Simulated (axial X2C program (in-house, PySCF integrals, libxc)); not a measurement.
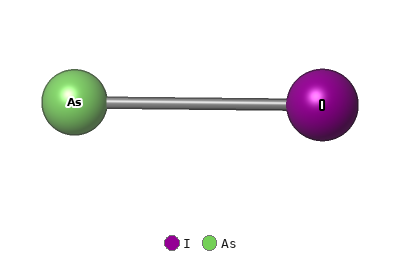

The molecule at the reference distance of 2.623 Å.

## Relativistic diatomic calculation for IAs⁻

System: IAs⁻, single determinant with Ω = 3/2.
Method: BHandHLYP, two-component X2C with atomic mean-field Coulomb and Gaunt terms, I dyall-acv3z, As dyall-acv3z (cores contracted) (axial X2C program (in-house, PySCF integrals, libxc)).

**Summary**

- outcome: converged
- bond length rₑ: 2.654 Å
- ωₑ: 190.5 cm⁻¹
- energy at the minimum: −9372.83956 hartree
- depth below the fragments: 0.45 eV
- hardware: 1 thread of Arm Neoverse V1, 24 GiB of memory available, shared host
- wall time: 16 s
- peak memory: 0.94 GiB

**Notes**

To bear in mind: 5 of the 10 points asked for were kept.

**Input file**
```
{"zs": [53, 33], "q": -1, "bas": ["dyall-acv3z", "dyall-acv3z"], "levels": ["PBE0", "HF", "BHandHLYP"], "cc": true, "r0": 2.54, "thr": -2.0, "nmax": 90, "npts": 10, "nst": 2, "ntry": 6}
```

The line is the task of a batch: nuclear charges, charge, bases, the levels to run, a first guess of the distance and further settings. This report covers BHandHLYP with spin-orbit coupling. The log is that of the reference distance 2.623 Å.

Launched within a batch (the task file carries these settings):
```bash
python <driver script> task.json out
```

**Output**
```
two-component X2C + atomic mean field  BHandHLYP
basis functions 259  fitting functions 1353  grid points 5803
iter        total energy     max residual
   1      -9372.836546100     1.20e-01
   2      -9372.839312934     4.56e-03
   3      -9372.839382687     8.33e-03
   4      -9372.839448575     7.40e-04
   5      -9372.839450178     1.36e-04
   6      -9372.839450607     1.70e-04
   7      -9372.839450689     4.51e-05
   8      -9372.839450727     3.60e-05
   9      -9372.839450747     1.66e-05
  10      -9372.839450755     9.01e-06
converged
one-electron -13613.32020696  Coulomb 4160.47322303  exact exchange -131.51524560  xc functional -136.19678073  nuclear repulsion 352.85205562  atomic mean-field constant -5.13249611
```

**The points of the curve**

| R (Å) | E (hartree) | dipole (D; origin at the first atom, positive when the second is positive) | highest filled (eV) | lowest empty (eV) |
| --- | --- | --- | --- | --- |
| 2.466 | −9372.834184 | −7.51 | −0.37 | 3.21 |
| 2.544 | −9372.837945 | −7.44 | −0.48 | 3.14 |
| 2.623 | −9372.839451 | −7.36 | −0.59 | 3.07 |
| 2.715 | −9372.839168 | −7.24 | −0.72 | 2.99 |
| 2.807 | −9372.837385 | −7.09 | −0.85 | 2.87 |

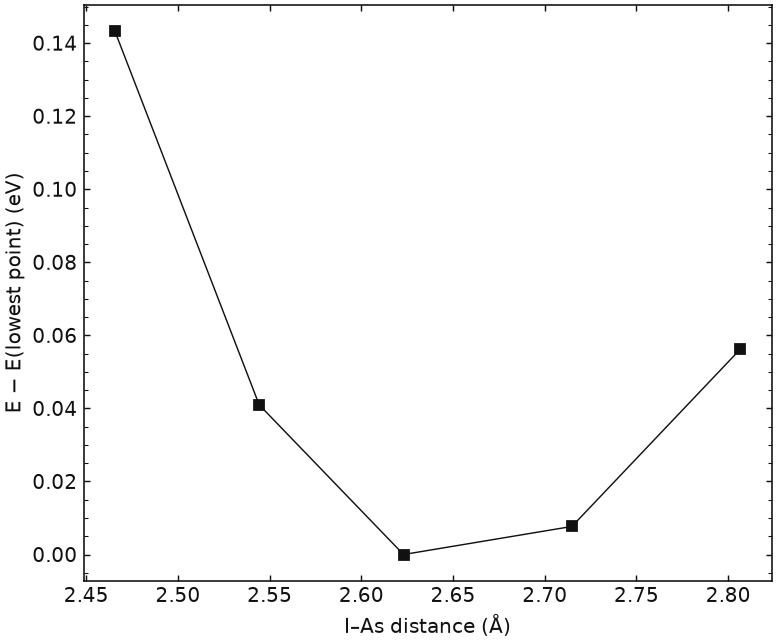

Energy at 5 bond lengths, for one set of occupations held fixed; the line joins the points. A polynomial of degree 3 through 5 points gives rₑ = 2.654 Å, ωₑ = 190.5 cm⁻¹ and Bₑ = 0.05082 cm⁻¹. The minimum lies 0.45 eV below I⁻ + As, each computed as one determinant at the same level.

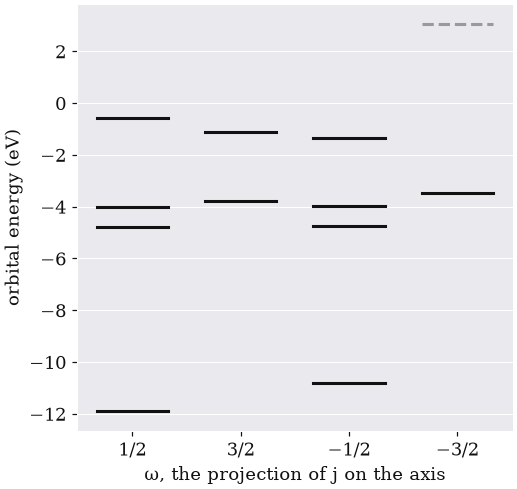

Orbital energies near the frontier at 2.62 Å, filled (solid) and empty (dashed). The highest filled spinor (1/2; 80 % As p, 8 % I d) lies at −0.59 eV, the lowest empty one (−3/2; 82 % As p, 10 % I d) at 3.07 eV.
